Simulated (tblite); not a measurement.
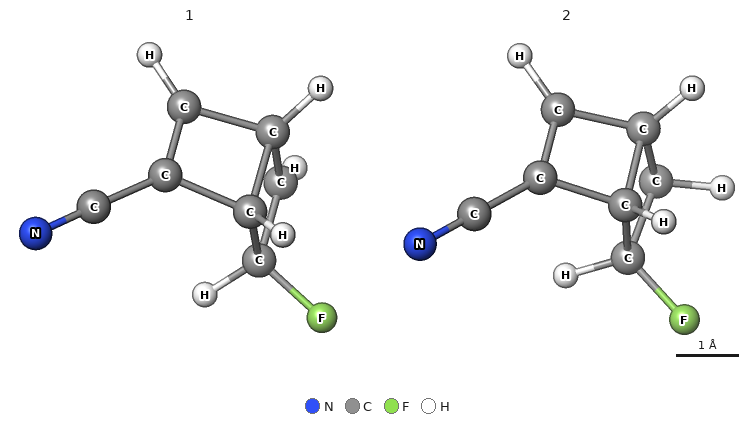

Two geometries of C7H5FN (multiplicity 2), drawn at one scale. One is the start of a relaxation, the other its converged end. Style: ball-and-stick. Shown at a tilt.

Method: tblite, GFN2-xTB geometry optimisation, gas phase. 

Question: Which geometry has the lower energy?

Answer: Structure 1 is the relaxed one. Over 75 geometry steps the energy falls by 18.5 kcal/mol. An H atom moves most after the best rigid fit: 1.08 Å. By element the largest moves are H 1.08 Å, N 0.29 Å, F 0.24 Å, C 0.22 Å. Near-neighbour distances that change, for instance: C–C 1.489 → 1.557 Å, C–H 1.112 → 1.070 Å, C–C 1.477 → 1.517 Å, C–C 1.523 → 1.482 Å. Bond angles that change, for instance: C–C–H 109.1° → 132.8°, C–C–H 111.6° → 133.0°, F–C–H 116.3° → 105.3°.

Run time: the GFN2-xTB geometry optimisation behind this (14 atoms in its input) took 0.53 s of wall time on one thread of AMD EPYC 7R43, with a peak memory of 0.18 GiB. The host was shared, so the time is rough.
